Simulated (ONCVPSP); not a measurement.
**Carbon: generating and testing an ONCV potential**

Do these settings give a usable potential? It is generated, then checked for transferability, scattering, ghosts and hardness.

The numbers are computed with ONCVPSP 4.0.1.1 (patched build) (PBE, scalar-relativistic, spin-unpolarised reference atom).

### 1 Starting point

The settings as typed:

```
element                 : carbon (C, Z = 6)
type                    : optimised norm-conserving Vanderbilt (ONCV)
frozen core             : [He]
valence charge          : 4
reference configuration : 2s2 2p1 (charge +1)
partial waves           : 2s: rc 0.95 bohr, ncon 4, nbas 8, qcut 6 1/bohr, local; 2p: rc 2.15 bohr, ncon 3, nbas 6, qcut 5.4 1/bohr, 2 projectors, debl 1.2 Ha
local potential         : the s channel
core correction         : Teter function, fcfact 4, rcfact 1.65
```

The nodes and maxima of the atom's own shells, from an earlier all-electron run, set the scale for the radii.

All-electron outer shells of the reference configuration (PBE, scalar-relativistic, ld1.x):

| shell | level (eV) | outermost node (bohr) | outermost maximum (bohr) |
| --- | --- | --- | --- |
| 1s | -288.39 | – | 0.17 |
| 2s | -25.76 | 0.38 | 1.17 |
| 2p | -17.00 | – | 1.11 |

### 2 Generating the potential

The input, C.dat:

```
# ATOM AND REFERENCE CONFIGURATION
# atsym  z   nc   nv     iexc    psfile
  C 6.00    1    2        4      upf
#
#   n    l    f
    1    0    2.00
    2    0    2.00
    2    1    1.00
#
# PSEUDOPOTENTIAL AND OPTIMIZATION
# lmax
    1
#
#   l,   rc,      ep,       ncon, nbas, qcut
    0    0.95    0.00    4    8    6.00
    1    2.15    0.00    3    6    5.40
#
# LOCAL POTENTIAL
# lloc, lpopt,  rc(5),   dvloc0
    0    5    0.95    0.00
#
# VANDERBILT-KLEINMAN-BYLANDER PROJECTORs
# l, nproj, debl
    0    0    0.90
    1    2    1.20
#
# MODEL CORE CHARGE
# icmod, fcfact, rcfact
    3    4.00    1.65
#
# LOG DERIVATIVE ANALYSIS
# epsh1, epsh2, depsh
   -2.00    5.00    0.02
#
# OUTPUT GRID
# rlmax, drl
    6.00    0.01
#
# TEST CONFIGURATIONS
# ncnf
    4
# nvcnf
#   n    l    f
    2
    2    0    2.00
    2    1    2.00
#
    2
    2    0    2.00
    2    1    0.00
#
    2
    2    0    1.00
    2    1    0.00
#
    2
    2    0    1.00
    2    1    3.00
#
```

Launch:

```console
$ oncvpsp.x < C.dat > C.out
```

Output in C.out (without the consistency checks and plot data):

```text
ONCVPSP  (Optimized Norm-Conservinng Vanderbilt PSeudopotential)
scalar-relativistic version 4.0.1.1, modified

#   n    l    f        energy (Ha)
    1    0    2.00    -1.0598289E+01
    2    0    2.00    -9.4660504E-01
    2    1    1.00    -6.2491307E-01

Reference configufation results
  iterations    23
  all-electron total energy (Ha)   -3.73656641D+01

Begin loop to  construct optimized pseudo wave functions
and semi-local pseudopoentials for all angular momenta

Calculating optimized projector #   1

 for l=   0

    Fraction of norm inside rc  0.199270
    Optimizing pswf for qcut=   5.99 a_B^-1,  ecut=  17.97 Ha
    Residual kinetic energy error=  1.97D-03 Ha

    Energy error per electron        Cutoff
         Ha          eV             Ha
         0.01000     0.27211       13.02
         0.00100     0.02721       20.41
         0.00010     0.00272       78.75
         0.00001     0.00027      163.75

   Wellstate for l =  1  n =  4
     eigenvalue =   0.5751
     asymptotic potential =   1.0751
     half-point radius =  5.6527

Calculating optimized projector #   1

 for l=   1

    Fraction of norm inside rc  0.825489
    Optimizing pswf for qcut=   5.40 a_B^-1,  ecut=  14.58 Ha
    Residual kinetic energy error=  1.78D-05 Ha

    Energy error per electron        Cutoff
         Ha          eV             Ha
         0.01000     0.27211        8.58
         0.00100     0.02721       11.02
         0.00010     0.00272       13.23
         0.00001     0.00027       19.70

Calculating optimized projector #   2

 for l=   1

    Fraction of norm inside rc  0.119785
    Optimizing pswf for qcut=   5.40 a_B^-1,  ecut=  14.58 Ha
    Residual kinetic energy error=  9.94D-05 Ha

    Energy error per electron        Cutoff
         Ha          eV             Ha
         0.01000     0.27211        9.05
         0.00100     0.02721       12.06
         0.00010     0.00272       14.67
         0.00001     0.00027       31.86

Construct Vanderbilt / Kleinmman-Bylander projectors

B matrix Hermiticity error, ll=   1
   1   2   -2.7138E-05

  Orthonormal projector coefficients -3.4055E+00 -5.6186E-01

Model core correction analysis
  based on d2Exc/dn_idn_j

d2excae - all-electron derivatives

   -6.295943D-02   -5.636862D-02
   -5.637613D-02   -5.466908D-02

d2excps - pseudofunction derivatives with no core correction

   -6.281938D-02   -6.030023D-02
   -6.030217D-02   -5.861618D-02

rms 2nd derivative error    3.408467E-03

rmatch, rhocmatch    0.5889    2.0385

Teter function model core charge with specified parameters

d2excps - pseudofunction derivatives with core correction

   -6.043387D-02   -5.846245D-02
   -5.846441D-02   -5.686928D-02

rms 2nd derivative error    2.234075E-03

Pseudoatom total energy   -4.966855

Diagnostic tests using Vanderbilt-Kleinman-Bylander pseudopotentials
  1 or more projectors used as specified by nproj input data

   l    rcore       rmatch      e in        delta e   norm test  slope test

   0   0.9502639   0.9791160  -0.9466050  -0.0000041   1.0000033   0.9999935

   1   2.1565901   2.2220689  -0.6249131  -0.0000192   0.9999938   0.9999629
   1   2.1565901   2.2220689   0.5750869  -0.0000327   1.0000780   1.0000780

 Testing for bound ghosts
   n   l    E NL Schr. Eq   E Basis Diag.   E Cutoff

   2   1       -0.624932       -0.624328     33.26

 Testing for highly-localized positive-energy ghosts
       l    <radius>/rc     E Basis Diag.   E Cutoff

Test configuration 0

   n   l     f        eae           eps        diff
   1   0  2.0000  -10.59828850
   2   0  2.0000   -0.94660504   -0.94660912   -4.08D-06
   2   1  1.0000   -0.62491307   -0.62493230   -1.92D-05

    Total energies and differences
      AE_ref= -3.73656641D+01  AE_tst= -3.73656641D+01  dif=  0.00D+00
      PS_ref= -4.96685506D+00  PS_tst= -4.96685506D+00  dif= -7.11D-15
      PSP excitation error=  7.11D-15

Test configuration 1

   n   l     f        eae           eps        diff
   1   0  2.0000  -10.04653975
   2   0  2.0000   -0.50533470   -0.50519476    1.40D-04
   2   1  2.0000   -0.19423794   -0.19729522   -3.06D-03

    Total energies and differences
      AE_ref= -3.73656641D+01  AE_tst= -3.77648101D+01  dif= -3.99D-01
      PS_ref= -4.96685506D+00  PS_tst= -5.36860284D+00  dif= -4.02D-01
      PSP excitation error=  2.60D-03

Test configuration 2

   n   l     f        eae           eps        diff
   1   0  2.0000  -11.33875003
   2   0  2.0000   -1.48389780   -1.47260064    1.13D-02

    Total energies and differences
      AE_ref= -3.73656641D+01  AE_tst= -3.64779494D+01  dif=  8.88D-01
      PS_ref= -4.96685506D+00  PS_tst= -4.08802220D+00  dif=  8.79D-01
      PSP excitation error=  8.88D-03

Test configuration 3

   n   l     f        eae           eps        diff
   1   0  2.0000  -12.19649715
   2   0  1.0000   -2.06185373   -2.04460310    1.73D-02

    Total energies and differences
      AE_ref= -3.73656641D+01  AE_tst= -3.47068548D+01  dif=  2.66D+00
      PS_ref= -4.96685506D+00  PS_tst= -2.33103958D+00  dif=  2.64D+00
      PSP excitation error=  2.30D-02

Test configuration 4

   n   l     f        eae           eps        diff
   1   0  2.0000  -10.08204617
   2   0  1.0000   -0.52188039   -0.52323226   -1.35D-03
   2   1  3.0000   -0.20992004   -0.21379622   -3.88D-03

    Total energies and differences
      AE_ref= -3.73656641D+01  AE_tst= -3.74532557D+01  dif= -8.76D-02
      PS_ref= -4.96685506D+00  PS_tst= -5.05990624D+00  dif= -9.31D-02
      PSP excitation error=  5.46D-03
```

Wall time 1.7 s (1 thread of Neoverse-V2, shared host).

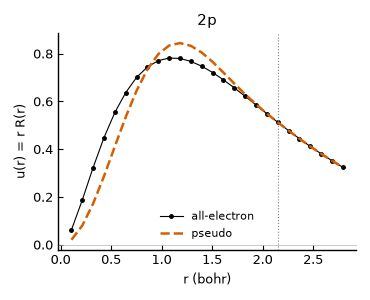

Bound waves of the atom and their pseudo partners (2p), with the matching radii dotted. The curves join 26 sampled radii.

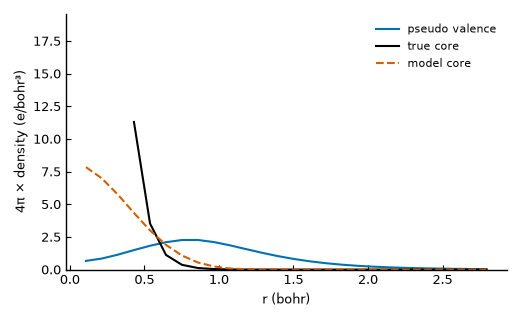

Valence density, true core and model core. The true core is left out near the nucleus, where the program caps it.

### 3 The configuration tests of the same run

The tests as a table, with energies relative to 2s2 2p1.

| valence configuration | charge | ΔE all-electron (eV) | error AE − PS (meV) |
| --- | --- | --- | --- |
| 2s2 2p2 | 0 | -10.861 | +71 |
| 2s2 2p0 | +2 | 24.156 | +242 |
| 2s1 2p0 | +3 | 72.350 | +626 |
| 2s1 2p3 | 0 | -2.383 | +149 |

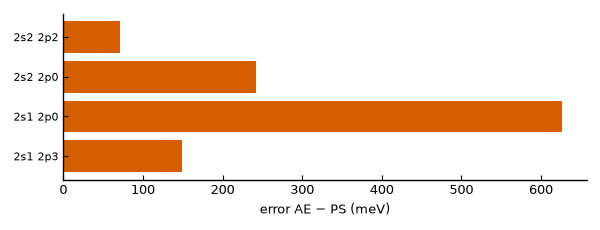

Error of the potential in each test configuration.

### 4 Does it scatter like the atom?

Taken from the files of the generation run. The phase is arctan(r·R′/R) of the radial function R, unwrapped, with energies in Ha. A pole is an energy at which the radial function vanishes at the test radius. The pseudo phase is shifted by a multiple of π to meet the all-electron one at the reference energy. Levels narrower than the energy grid can be missing from the poles. The last column is the largest difference on the grid between −0.5 and +0.5 Ha.

```tsv
channel	radius (bohr)	reference (Ha)	poles AE	poles PS	window around the reference with phases within 0.05 rad (Ha)	largest difference near zero (rad)
s	0.96	-0.95	none	none	the whole range	0.006
p	2.18	-0.62	-0.31, 3.02	-0.31, 3.15	below 4.1	0.000
```

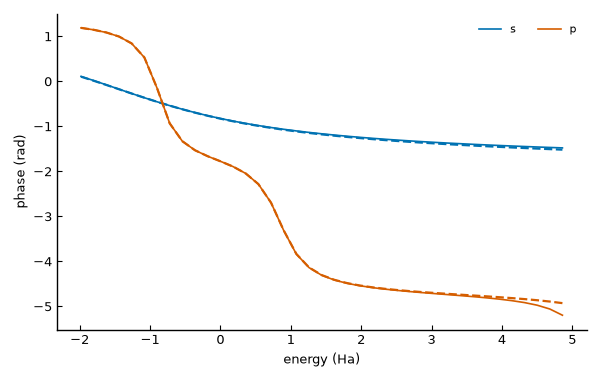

Phases by channel: all-electron solid, pseudo dashed.

### 5 Plane-wave cutoff and ghosts

From the same output: the cutoffs (Ha) at which the residual kinetic energy of the hardest occupied pseudo-wave falls to 1 and 0.1 mHa per electron are 20 Ha and 79 Ha.

The program's own ghost test: no bound ghost flagged; no localised positive-energy state flagged.

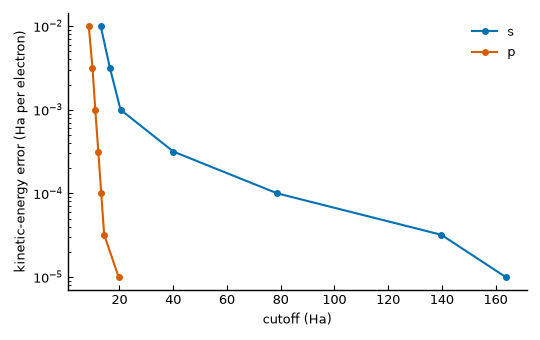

Convergence profile of the first projector's wave in each channel.

### 6 Summary of results

| quantity | value |
| --- | --- |
| cutoffs for 1 and 0.1 mHa per electron, occupied waves | 20 Ha and 79 Ha |
| bound ghosts | none found |
| GHOST(+) flags | none at low energy |
| largest test error (AE − PS) | +626 meV, for 2s1 2p0 |
| largest phase difference near zero energy, channels read | 0.006 rad |
| rms error of d²Exc/dn², without and with the model core | 3.41 and 2.23 mHa |

**Reading.** By total energies transferability is poor: the largest error is 626 meV on 72.4 eV, for 2s1 2p0. That test lies far up in energy; among those under 40 eV, nearer to bonding, the largest error is 242 meV. The potential is of middling hardness: the looser tolerance needs 20 Ha. The tighter tolerance needs 79 Ha, and converged work needs a cutoff nearer that. At the looser tolerance the 2s wave is the slowest; 2p needs 11 Ha. It is free of bound ghosts as far as tested. Near zero energy the phases of the channels with partial waves agree within 0.006 rad.
